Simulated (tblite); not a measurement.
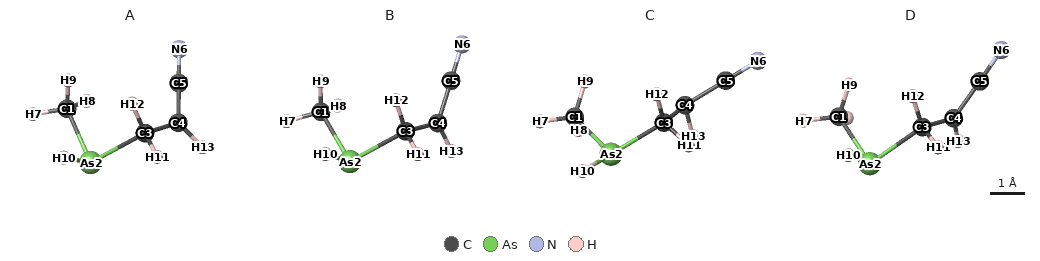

4 geometries from one relaxation of C4H7AsN (multiplicity 2), in shuffled order. A ball-and-stick model, seen from a free direction.

Level of theory: GFN2-xTB geometry optimisation, gas phase (tblite 0.8.0). 

Order the frames from highest to lowest energy.

C, D, B, A. They are steps 0, 39, 52, 121, at +1.669 eV, +0.226 eV, +0.088 eV relative to the last. The energy falls by 1.669 eV in 121 geometry steps. The atom that moves furthest after the best rigid fit is N6 (2.20 Å). Largest moves by element: N 2.20 Å, H 1.26 Å, C 0.97 Å, As 0.32 Å. Near-neighbour distances that change, for instance: As2–C3 1.955 → 2.062 Å, C4–C5 1.455 → 1.368 Å, C3–C4 1.534 → 1.452 Å, C4–H13 1.137 → 1.081 Å. Bond angles that change, for instance: C3–As2–H10 112.7° → 92.0°, C3–C4–H13 104.5° → 120.0°, C1–As2–H10 109.6° → 94.7°.

The GFN2-xTB geometry optimisation behind this (13 atoms in its input) took 0.53 s on one thread of Arm Neoverse V2, with a peak memory of 0.18 GiB. The host was shared, so the time is rough.
